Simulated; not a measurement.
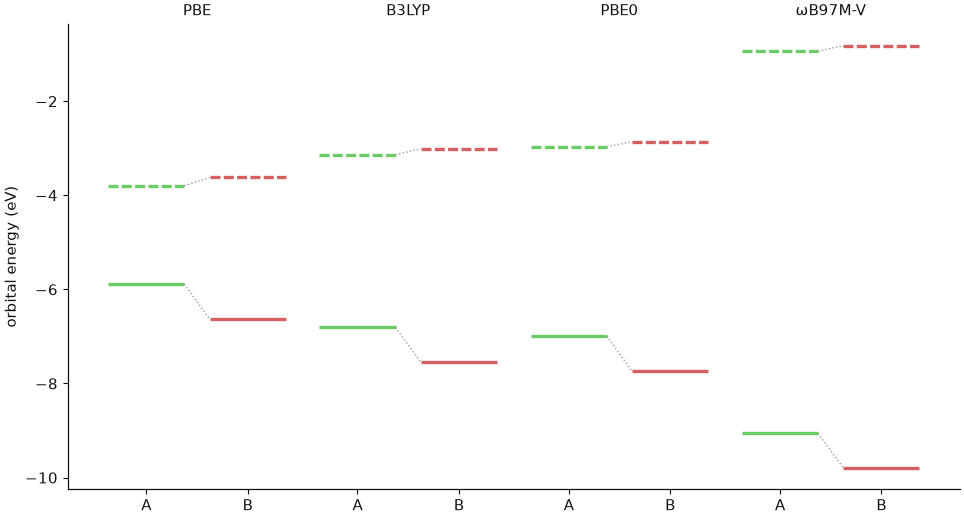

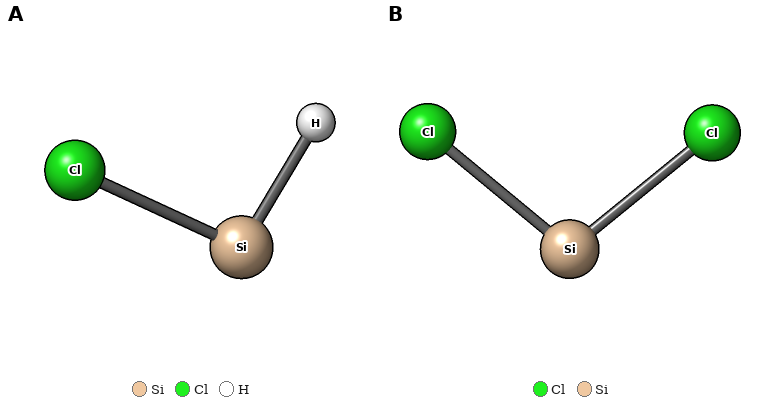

One change: A, SiHCl (SMILES [SiH]Cl), becomes B, SiCl₂ (SMILES Cl[Si]Cl). H on Si is replaced by Cl. HOMO (solid) and LUMO (dashed) computed in def2-TZVPP at PBE0-D4/def2-TZVP geometries, both minima by their frequencies, gas phase.

What does the change do to HOMO and LUMO?

PBE: the HOMO falls by 0.75 eV, the LUMO rises by 0.18 eV, and the separation goes from 2.09 to 3.01 eV. B3LYP: the HOMO falls by 0.74 eV, the LUMO rises by 0.13 eV, and the separation goes from 3.67 to 4.54 eV. PBE0: the HOMO falls by 0.75 eV, the LUMO rises by 0.11 eV, and the separation goes from 4.02 to 4.88 eV. ωB97M-V: the HOMO falls by 0.73 eV, the LUMO rises by 0.12 eV, and the separation goes from 8.13 to 8.97 eV.

Do the functionals agree on the effect?

They agree on the direction for both levels; the HOMO shift lies between −0.75 and −0.73 eV and the LUMO shift between 0.11 and 0.18 eV, while the separations themselves differ by up to 6.0 eV between functionals.
